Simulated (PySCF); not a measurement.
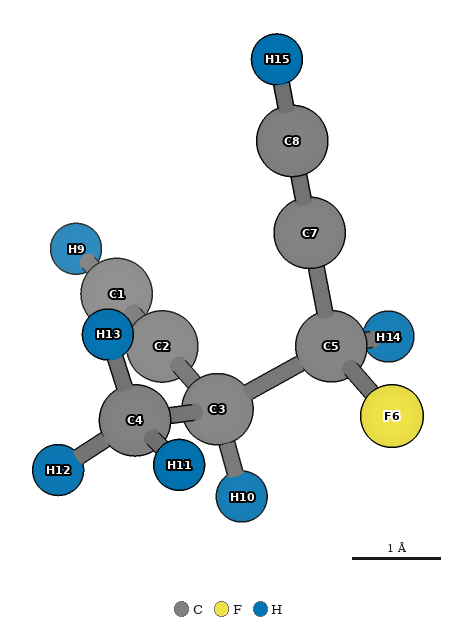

The structure as given in the input (ball-and-stick view, seen at an oblique angle; atoms are numbered from 1 in the order of the input). Bond lengths as drawn: C–C 1.20 to 1.54 Å, C–F 1.39 Å and C–H 1.05 to 1.10 Å.

**C7H7F: NMR shielding calculation**

The run: NMR shielding calculation of C7H7F, SMILES C#C[C@@H](F)[C@@H](C)C#C. Method and program: GIAO CAM-B3LYP/def2-SVP NMR shielding, non-relativistic, gas phase (PySCF 2.14.0).

The geometry comes from this level: GFN2-xTB. Figures and captions count atoms from 1; the log counts them from 0 in places.

## Input file
```
{"job": {"xc": "CAM-B3LYP", "basis": "def2-SVP", "kind": "nmr", "pop": false}, "charge": 0, "multiplicity": 1}
C      0.294224     2.593190    -0.656020
C     -0.155721     1.487577    -0.734154
C     -0.694694     0.142471    -0.817016
C     -1.451345    -0.225628     0.461355
C      0.455268    -0.850300    -1.091603
F     -0.090680    -2.094997    -1.370402
C      1.371675    -0.954168     0.029158
C      2.106056    -1.076828     0.965700
H      0.677809     3.567038    -0.589530
H     -1.380376     0.087623    -1.672379
H     -1.815995    -1.248074     0.391315
H     -2.297557     0.442969     0.600134
H     -0.793835    -0.144931     1.324342
H      1.007764    -0.553350    -1.995923
H      2.762993    -1.164603     1.778874
```

The first line tells a small driver script what to run in PySCF; the rest is the geometry in Å.

Machine: 1 CPU thread, shared host.

Run as:
```bash
OMP_NUM_THREADS=1 python <driver script> task.json out
```

## Log
```
coarse grid: 13032 points
cycle   1  E = -370.0287252492  dE =  1.208e+00  |g| = 6.368e-01  |ddm| = 4.401e+00
cycle   2  E = -370.0205291029  dE =  8.196e-03  |g| = 7.293e-01  |ddm| = 1.818e+00
cycle   3  E = -370.1117948083  dE = -9.127e-02  |g| = 1.080e-01  |ddm| = 9.634e-01
cycle   4  E = -370.1137075771  dE = -1.913e-03  |g| = 5.890e-02  |ddm| = 1.586e-01
cycle   5  E = -370.1144946944  dE = -7.871e-04  |g| = 1.678e-02  |ddm| = 6.016e-02
cycle   6  E = -370.1145561642  dE = -6.147e-05  |g| = 3.238e-03  |ddm| = 2.573e-02
cycle   7  E = -370.1145587145  dE = -2.550e-06  |g| = 5.885e-04  |ddm| = 4.521e-03
final grid: 127664 points
cycle   8  E = -370.1874316139  dE = -3.563e-05  |g| = 4.154e-03  |ddm| = 3.416e-02
cycle   9  E = -370.1874311977  dE =  4.162e-07  |g| = 4.762e-03  |ddm| = 1.209e-02
cycle  10  E = -370.1874351436  dE = -3.946e-06  |g| = 5.082e-04  |ddm| = 6.130e-03
cycle  11  E = -370.1874351833  dE = -3.963e-08  |g| = 2.794e-04  |ddm| = 7.555e-04
cycle  12  E = -370.1874351999  dE = -1.660e-08  |g| = 1.082e-04  |ddm| = 3.054e-04
cycle  13  E = -370.1874352028  dE = -2.906e-09  |g| = 1.459e-05  |ddm| = 1.154e-04
cycle  14  E = -370.1874352028  dE = -8.140e-11  |g| = 5.010e-06  |ddm| = 2.647e-05
```

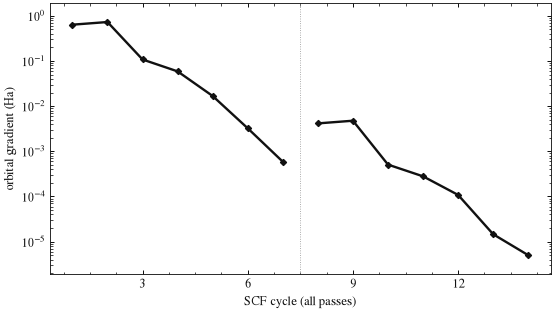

Convergence of the self-consistent field: orbital gradient against the SCF cycle. The dotted line marks the change from a coarse to the final integration grid. The first 7 cycles use a coarse grid, the final grid takes over at cycle 8, and the field converges after 14 cycles in all.

```
converged SCF energy = -370.1874352028

GIAO shielding tensors (ppm)
atom      isotropic    diamagn.    paramagn.     s11        s22        s33       span
  0 C      123.289     262.488    -139.200     56.210     62.347    251.309    195.099
  1 C      114.563     252.521    -137.958     19.232     27.873    296.584    277.352
  2 C      164.242     250.510     -86.268    147.405    167.172    178.150     30.745
  3 C      179.834     244.731     -64.896    170.971    174.395    194.137     23.166
  4 C      111.993     246.278    -134.285     79.651     98.345    157.985     78.334
  5 F      395.136     463.350     -68.214    352.160    405.111    428.137     75.977
  6 C      118.913     255.958    -137.045     28.282     31.369    297.087    268.806
  7 C      116.104     261.669    -145.565     53.186     57.801    237.324    184.138
  8 H       30.529      36.430      -5.900     25.350     25.616     40.622     15.271
  9 H       29.075      27.567       1.508     25.458     27.395     34.371      8.914
 10 H       30.485      29.494       0.991     25.715     28.976     36.764     11.049
 11 H       30.696      28.563       2.133     26.432     28.521     37.134     10.703
 12 H       30.178      31.199      -1.022     26.116     29.917     34.500      8.384
 13 H       26.478      27.127      -0.649     23.916     26.165     29.352      5.437
 14 H       29.940      35.750      -5.810     25.093     25.595     39.132     14.039
```

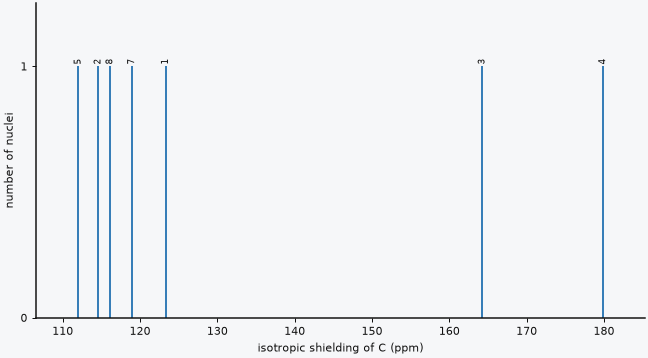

Isotropic shieldings of the carbon nuclei in this fixed geometry, labelled by atom number; shielding grows to the right, so chemical shift grows to the left. The least shielded is C5 (112.0 ppm), the most shielded C4 (179.8 ppm).

## Key numbers

- outcome: converged
- total energy: −370.187435 hartree
- HOMO: −9.19 eV
- LUMO: 1.62 eV
- dipole moment: 1.31 D
- isotropic shielding, C: 112.0 to 179.8 ppm
- isotropic shielding, F: 395.1 ppm
- isotropic shielding, H: 26.5 to 30.7 ppm
- wall time: 37 s
- peak memory: 0.81 GiB

Hardware: one thread of Arm Neoverse N1. The machine was shared with other jobs.
